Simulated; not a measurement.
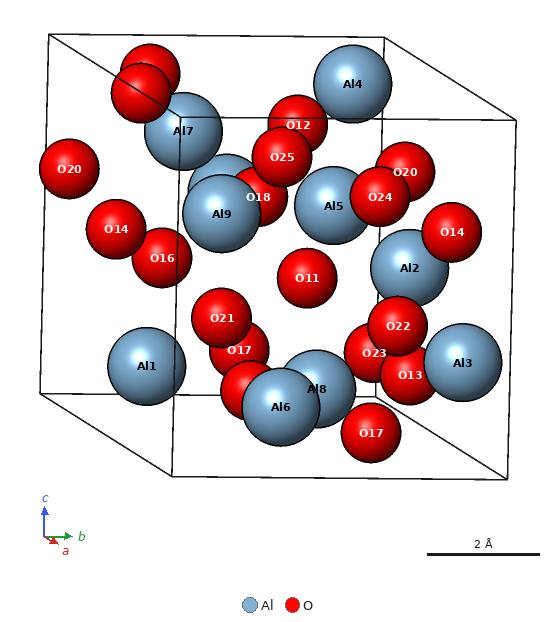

Fig. 1: The structure as given in the input (spheres-only view of the cell of the calculation, seen slightly off an axis; atoms are numbered from 1 in the order of the input).

# Single-point calculation of Al2O3 (part 1 of 2)

Al2O3 (disordered cell, 25 atoms in the cell), computed with DFT PBE, scalar-relativistic, plane waves, PAW, no spin polarisation.

It belongs to a series of runs on one base structure; here: last frame at 4000 K on a finer mesh. Figures and captions count atoms from 1; the log counts them from 0 in places.

The input
```yaml
crystal:
  lattice:
    - [6.176618, 0.040383, 0.195782]
    - [0.040383, 6.539663, -0.364567]
    - [0.195782, -0.364567, 6.804297]
  atoms:
    - { symbol: Al, position: [0.4335412686, 0.143183704, 0.1770386746] }
    - { symbol: Al, position: [0.3718114237, 0.9439524937, 0.4425308313] }
    - { symbol: Al, position: [0.8956935354, 0.9001958926, 0.3008707197] }
    - { symbol: Al, position: [0.1037005936, 0.8680348617, 0.892572326] }
    - { symbol: Al, position: [0.5046188865, 0.6598679901, 0.6454124514] }
    - { symbol: Al, position: [0.8304466227, 0.3874179874, 0.1575122922] }
    - { symbol: Al, position: [0.2533628704, 0.3072440857, 0.7903879084] }
    - { symbol: Al, position: [0.4048241046, 0.6626636713, 0.1120441453] }
    - { symbol: Al, position: [0.7949858312, 0.211274049, 0.6860295683] }
    - { symbol: Al, position: [0.0541902266, 0.5206652823, 0.5747616951] }
    - { symbol: O, position: [0.3916749019, 0.6315165354, 0.4170806696] }
    - { symbol: O, position: [0.2837178911, 0.6353445217, 0.8185820241] }
    - { symbol: O, position: [0.6142686822, 0.8557937779, 0.200899098] }
    - { symbol: O, position: [0.590211558, 0.9796113944, 0.5934487544] }
    - { symbol: O, position: [0.3863535109, 0.1256021078, 0.9262371838] }
    - { symbol: O, position: [0.3060659015, 0.2315045747, 0.4503275851] }
    - { symbol: O, position: [0.0090484236, 0.586763355, 0.128914663] }
    - { symbol: O, position: [0.5845212797, 0.4015776096, 0.6865446164] }
    - { symbol: O, position: [0.5488722339, 0.4082830479, 0.1386822634] }
    - { symbol: O, position: [0.1182004704, 0.0239336997, 0.6527454195] }
    - { symbol: O, position: [0.8343786085, 0.2025835014, 0.4047659393] }
    - { symbol: O, position: [0.9281019686, 0.6904533201, 0.4079464787] }
    - { symbol: O, position: [0.2350199369, 0.8988718012, 0.1761989042] }
    - { symbol: O, position: [0.8554236537, 0.6575917626, 0.7513195256] }
    - { symbol: O, position: [0.9734490779, 0.3156237754, 0.8858311818] }
basis:
  ecutwfc: 420
kpoints:
  mp_grid: { grid: [3, 3, 3] }
hamiltonian:
  xc: pbe
scf:
  occupations: { method: fermi_dirac, width: 0.3447 }
output:
  forces: true
  stress: true
  eigenvalues: true
  populations: true
  write_density: true
  write_potential: true
  elf: true
  volumetric_format: npy
```

Machine: 2 threads of AMD EPYC (Zen 3), 128 GiB of memory available, shared host.

Launched with:
```bash
dft run input.yaml --threads 2 --pin off --max-ram 5120MiB --backend cpu --events-out ev --progress --plain --runs-dir out
```

What the program printed
```
band count auto-derived: 93 (N_el = 120.0; filled up to band 60; 85 by the electrons, moments and atoms)
Engine: dft, x86_64-unknown-linux-gnu
Pseudopotentials: kind: paw
Pseudopotential: Al, paw, valence charge 3, recommended cutoff 420 eV (normal), Al.paw
Pseudopotential: O, paw, valence charge 6, recommended cutoff 420 eV (normal), O.paw
Functional definition: PBE
  parameter kappa = 0.804
  parameter beta = 0.06672455060314922
  exchange = pbe_x(kappa = kappa, mu = beta*pi^2/3)
  correlation = pbe_c(beta = beta)
Crystal: 25 atoms, lattice volume = 273.758 Å³
Basis set: ecut = 420 eV, 5339 PW (Γ), exchange–correlation on 90×90×96 points (8 copies of the dense FFT grid, shifted against one another)
Bands: 93, of which v1, the nominal top of the filled ones, is band 60 counted from 1 (59 counted from 0)
Symmetry: 1 space group operations
Space group: P1 (ITA 1), of the structure as read, at distance tolerance 6.5e-5 Å
k-points: 14 of 27 (time reversal used)
Non-local potential: Al, projectors of the file, l = 0: 2, l = 1: 2, l = 2: 1
Non-local potential: O, projectors of the file, l = 0: 2, l = 1: 2, l = 2: 1
PAW form: soft (Blöchl's): semilocal exchange-correlation on the pseudo side does not see the compensation charge
PAW one-centre angular grid: Al, 110 points (default); XC on 64 Gauss nodes
PAW one-centre angular grid: O, 110 points (default); XC on 64 Gauss nodes
Initial density: superposition of atomic densities (neutral atoms: chi_scale 0, normalization atom), corrected by the library's trained network
Initial wavefunctions: pseudopotential atomic-orbital guess
Functional: x = pbe(κ = 0.804, μ = 0.2195149727645171), c = pbe(β = 0.06672455060314922)
SCF iter   1: F=—  HF=-13898.330654 eV  |F-HF|=—  |Δ(HF+E_count)|=         —  Δρ=7.92e-3  dr2=2.07e-1  ethr=1.77e-3  ⟨swp⟩=7.1  Hψ=6193  notcnv=0
preconditioner: auto → Kerker (q_TF=auto, 2.378 Å⁻¹)  [metal: Δε(μ)=0.011 eV  Ē_g=14.497 eV  σ=0.345 eV  W_gap=0.01  n_scr=68 (ndim 8)  ℏωp=24.6 eV  f_vac=0.004  D(μ)=3.88/eV (n_scr^D=20)]
SCF iter   2: F=—  HF=-13898.316984 eV  |F-HF|=—  |Δ(HF+E_count)|=   1.37e-2  Δρ=3.43e-3  dr2=5.84e-2  ethr=1.73e-4  ⟨swp⟩=1.0  Hψ=1498  notcnv=0
SCF iter   3: F=—  HF=-13898.311312 eV  |F-HF|=—  |Δ(HF+E_count)|=   5.67e-3  Δρ=7.98e-4  dr2=6.50e-3  ethr=4.86e-5  ⟨swp⟩=1.0  Hψ=1302  notcnv=0
SCF iter   4: F=—  HF=-13898.310142 eV  |F-HF|=—  |Δ(HF+E_count)|=   1.17e-3  Δρ=2.85e-4  dr2=9.61e-4  ethr=5.42e-6  ⟨swp⟩=1.0  Hψ=1302  notcnv=0
SCF iter   5: F=—  HF=-13898.309967 eV  |F-HF|=—  |Δ(HF+E_count)|=   1.75e-4  Δρ=1.21e-4  dr2=1.56e-4  ethr=8.01e-7  ⟨swp⟩=2.1  Hψ=1894  notcnv=0
SCF iter   6: F=—  HF=-13898.309940 eV  |F-HF|=—  |Δ(HF+E_count)|=   2.69e-5  Δρ=4.20e-5  dr2=1.86e-5  ethr=1.30e-7  ⟨swp⟩=2.0  Hψ=1911  notcnv=0
SCF iter   7: F=—  HF=-13898.310321 eV  |F-HF|=—  |Δ(HF+E_count)|=   3.80e-4  Δρ=1.80e-5  dr2=2.72e-6  ethr=1.55e-8  ⟨swp⟩=2.0  Hψ=1916  notcnv=0
SCF iter   8: F=—  HF=-13898.310321 eV  |F-HF|=—  |Δ(HF+E_count)|=   1.99e-7  Δρ=7.33e-6  dr2=4.19e-7  ethr=2.26e-9  ⟨swp⟩=2.5  Hψ=1896  notcnv=0
SCF iter   9: F=-13898.310321 eV  HF=-13898.310321 eV  |F-HF|=2.16e-8  |Δ(HF+E_count)|=   2.34e-8  Δρ=3.00e-6  dr2=5.82e-8  ethr=8.33e-11  ⟨swp⟩=11.9  Hψ=7928  notcnv=0
SCF 1 converged in 9 iterations: F = -13898.310321 eV  dr2 = 5.82e-8
  greatest PAW one-centre occupation: 0.875 electrons in one spin orbital (limit 2), on the O atom at site 16 (counted from 0), in its partial waves of l = 0
```

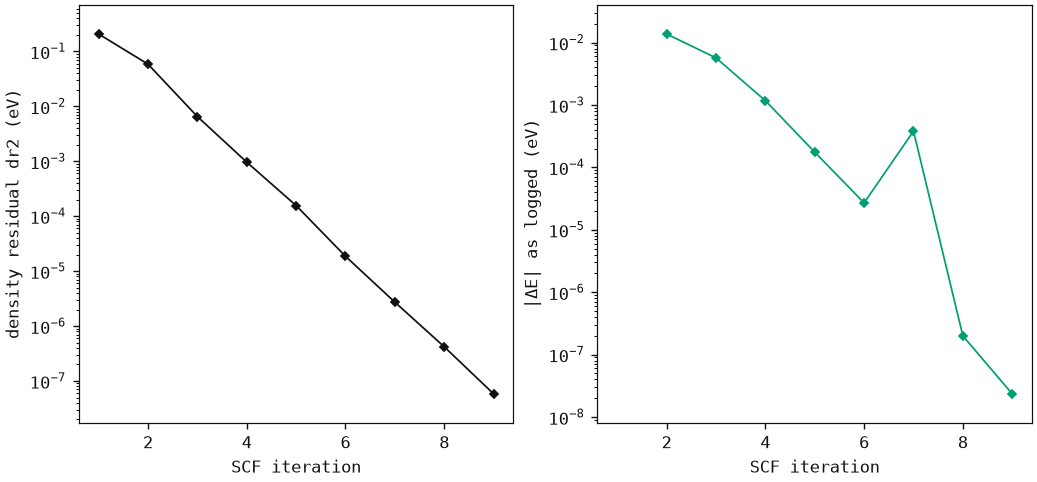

Fig. 2: Convergence of the self-consistent field: density residual dr2 and size of the energy change against the SCF iteration. The residual falls at every step.

```
SCF converged after 9 iterations
Free energy (F): -13898.310321 eV
Harris-Foulkes:  -13898.310321 eV  (|F-HF|=2.16e-8)
Internal energy: -13896.866904 eV  (E = F + TS)
E sigma→0 (E₀):  -13897.588612 eV
Entropy (-TS):   -1.443416 eV (-57.737 meV/atom)
Fermi energy:    7.321077 eV
--- Per-component energies (eV) ---
  E_band       = -97.286902
  E_kinetic    = 2880.398403
  E_local      = -6082.272230  (includes V_loc(G=0)·N_el)
  E_nonlocal   = 810.674484
  E_hartree    = 2286.179427
  E_xc         = -1509.233583
  E_vxc        = -1709.316281  (∫ρ·V_xc dr)
  E_paw        = -7041.457733  (= ΣΔE_a)
  E_vpaw       = -569.163993  (= ΣTr[D̂ρ^β])
  E_aug_tail   = 0.036618  (compensation charges beyond the density's cutoff)
  E_ewald      = -5241.192290
  E_smearing   = -1.443416  (= −TS)
  E_closure    = -0.000000  (closes the sum)
  Σ components = -13898.310321   (vs F -13898.310321, Δ=0.00e0)
--- Forces (eV/Å), atoms counted from 1 ---
  atom   1  Al    -0.30325989     2.11381863    -0.77421050
  atom   2  Al    -1.45150261    -0.03965194     2.57786240
  atom   3  Al    -1.59159529     2.50725286    -0.65609042
  atom   4  Al    -0.81886287     0.50682192    -2.08306406
  atom   5  Al     5.11673016    -0.62191900    -0.32066657
  atom   6  Al     0.79043137    -0.01214685     0.06572440
  atom   7  Al     2.66472179    -3.28199633    -0.72333690
  atom   8  Al     0.55363914    -1.57136648     2.50331004
  atom   9  Al    -1.77877193    -1.50037462    -1.48322454
  atom  10  Al    -1.16581521     2.80491569    -2.63608624
  atom  11  O     -2.32507180     2.51349726     0.49612279
  atom  12  O     -0.04435114     0.84023500     2.13472994
  atom  13  O      0.09399165     2.09608260    -0.84746135
  atom  14  O      1.08889090    -2.04757063     1.46865800
  atom  15  O     -1.43240360    -0.14918639     0.26888500
  atom  16  O      0.67132859    -0.64590034    -2.98041055
  atom  17  O      1.48060013     0.57759429    -0.96146865
  atom  18  O     -1.29416284    -0.24081211     0.98031388
  atom  19  O      0.52651696     0.18657690    -0.56263384
  atom  20  O     -0.53062308    -1.95950216     1.49799118
  atom  21  O      1.46760053     0.17825300    -2.84657280
  atom  22  O      0.47777789    -3.14450503     3.44730709
  atom  23  O     -1.65942245     0.76675304     0.32446483
  atom  24  O      1.20417840     1.68880570     0.67823969
  atom  25  O     -1.74059456    -1.56557985     0.43154271
  max |Σ_I F_I| component: 9.52e-5 eV/Å
--- Stress (GPa, compression-positive) ---
       -8.891039       1.347488      -0.391100
        1.347490      -8.886776      -4.449010
       -0.391115      -4.449022       0.543735
  P = ⅓ Tr σ = -5.7447 GPa (-57.447 kbar)
--- Band table (eV; the first three rows and the last of 14) ---
  k-point 0: bands = ["-14.1554", "-13.5445", "-12.6138", "-12.2724", "-12.1588", "-11.8502", "-11.4955", "-11.3872", "-11.0686", "-10.7198", "-10.5866", "-10.3497", "-10.2832", "-9.9977", "-9.8011", "-1.6029", "-1.3856", "-1.2739", "-0.6987", "-0.4907", "-0.0274", "0.1090", "0.5302", "0.5948", "0.7291", "0.8886", "1.0987", "1.5375", "1.7108", "1.7480", "1.9425", "2.0097", "2.0890", "2.3305", "2.5888", "2.6470", "2.7519", "3.0100", "3.0630", "3.1908", "3.4328", "3.5406", "3.5653", "3.7358", "3.8632", "3.9445", "4.1257", "4.2295", "4.3790", "4.5681", "4.7479", "4.8766", "5.0937", "5.1183", "5.3528", "5.4279", "5.6855", "5.8582", "6.0992", "6.3758", "7.4493", "8.2470", "9.5732", "10.2439", "10.6008", "10.8275", "11.2484", "11.3997", "12.0399", "12.0837", "12.3197", "12.4873", "12.7366", "12.9839", "13.4509", "13.6226", "13.7451", "14.2260", "14.4511", "14.7256", "14.8961", "15.1445", "15.3183", "15.8796", "15.9598", "16.3011", "16.5112", "16.6959", "16.8230", "17.0068", "17.2948", "17.3771", "17.7173"]
```

Timing: the PBE single point behind this (25 atoms in its input) took 31 s (wall time) on 2 threads of AMD EPYC 7R43 (Zen 3). The machine was shared, so the time is rough. The program was a development build.
